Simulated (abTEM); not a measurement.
# Rocking curve of the 1 −1 1 reflection of SnS

SnS (space group Fm3̄m, No. 225), with a = 5.782 Å. A beam of 300 keV electrons is tilted in steps through the Bragg condition of 1 −1 1 (1.0 on the axis, a tilt of 2.95 mrad), in a multislice simulation (abTEM) with the atoms at rest. It is also turned 37 mrad off the zone axis [110], so that at the Bragg condition 61 % or more of the intensity stays in the row of reflections through the direct beam and 1 −1 1.

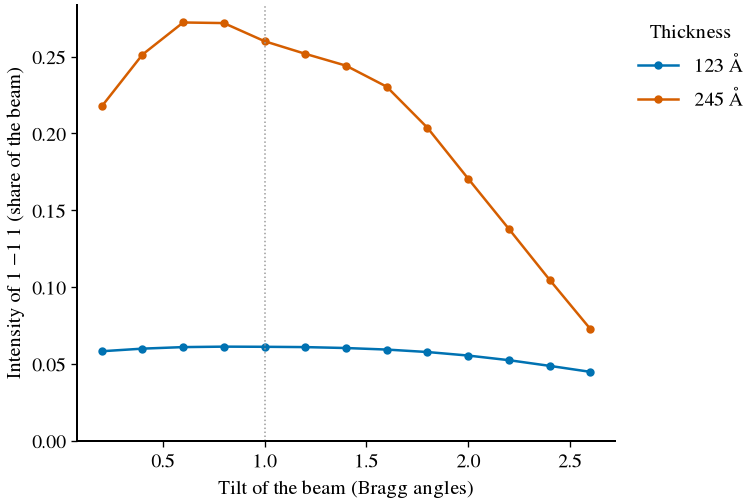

Behind 123 Å the curve is a single broad hump of 6.1 %. Behind 245 Å the highest value shown is 27 %, at 0.6 and 0.8 Bragg angles. The potential includes the change by bonding. With free atoms alone the curve for 245 Å would differ by up to 9 % of its highest value; such differences let electron diffraction measure bonding. The run says nothing on whether this crystal structure is the stable one.

The run (abTEM, rocking curves, SnS) took 23 s on 1 thread of Intel Xeon Platinum 8375C at 2.90GHz (Ice Lake), shared host.
